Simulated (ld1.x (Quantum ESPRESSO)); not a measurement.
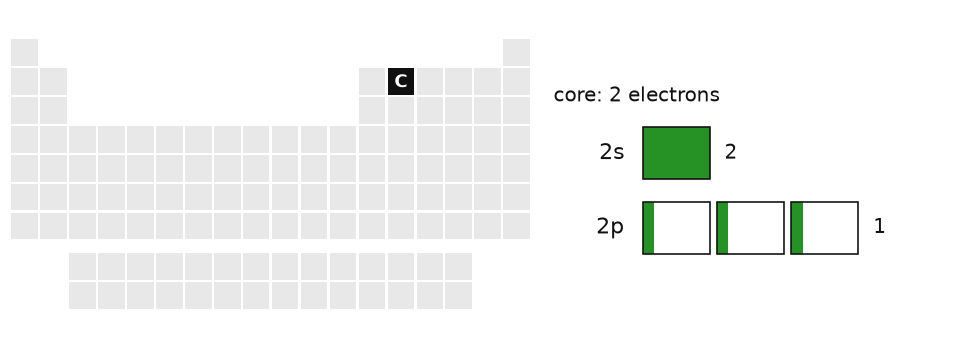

*Left, the place of carbon in the periodic table; right, the valence shells of the reference configuration: a box for each of the 2l + 1 orbitals, shaded by the share of the shell that is filled, with the electron count at the right. The shells are those of the unaltered input.*

## Pseudopotential generation for C

Carbon (C, Z = 6), core [He], reference valence 2s2 2p1 (an ion of charge +1), valence charge 4. (This line and the method describe the unaltered input from which the odd one was made.) Level asked for: PAW potential, PBEsol, scalar-relativistic, made with ld1.x (Quantum ESPRESSO) 7.5.

## Input file
```
 &input
   title='C', zed=6., rel=1, dft='PBESOL', iswitch=3, dx=0.002,
   config='[He] 2s2 2p1 3d-2',
   nld=3, rlderiv=3.20, eminld=-4.0, emaxld=5.0, deld=0.02
 /
 &inputp
   pseudotype=3, lpaw=.true., tm=.true., lloc=-1, rcloc=1.85,
   nlcc=.true., new_core_ps=.true., rcore=0.60,
   which_augfun='PSQ', rmatch_augfun_nc=.true.,
   file_pseudopw='C.UPF', file_wfcaegen='ae.wfc', file_wfcncgen='nc.wfc', file_beta='beta', file_chi='chi', file_wfcusgen='us.wfc'
 /
5
2S  1  0   2.00   0.00  0.70  0.95  0.0
2S  1  0   0.00  -0.85  0.70  0.95  0.0
2P  2  1   1.00   0.00  2.30  2.95  0.0
2P  2  1   0.00   1.00  2.30  2.95  0.0
3D  3  2  -2.00   0.15  2.20  2.85  0.0
 &test
   configts(1)='2s2 2p1'
 /
```

Command:
```bash
ld1.x < C.in > C.out
```

## Output
```
     Program LD1 v.7.5

 %%%%%%%%%%%%%%%%%%%%%%%%%%%%%%%%%%%%%%%%%%%%%%%%%%%%%%%%%%%%%%%%%%%%%%%%%%%%%%
     Error in routine do_mesh (1):
     ndmx is too small
 %%%%%%%%%%%%%%%%%%%%%%%%%%%%%%%%%%%%%%%%%%%%%%%%%%%%%%%%%%%%%%%%%%%%%%%%%%%%%%

     stopping ...
```

## What the run reported

| quantity | value |
| --- | --- |
| outcome | refused by the program |
| hardware | 1 CPU thread, shared host |

## Diagnosis

One thing in this input was made wrong on purpose: mesh step dx=0.002. The generator stopped with the message “do_mesh: ndmx is too small”.

Run time: the run behind this lasted 0.62 s of wall time on one thread (processor not recorded).
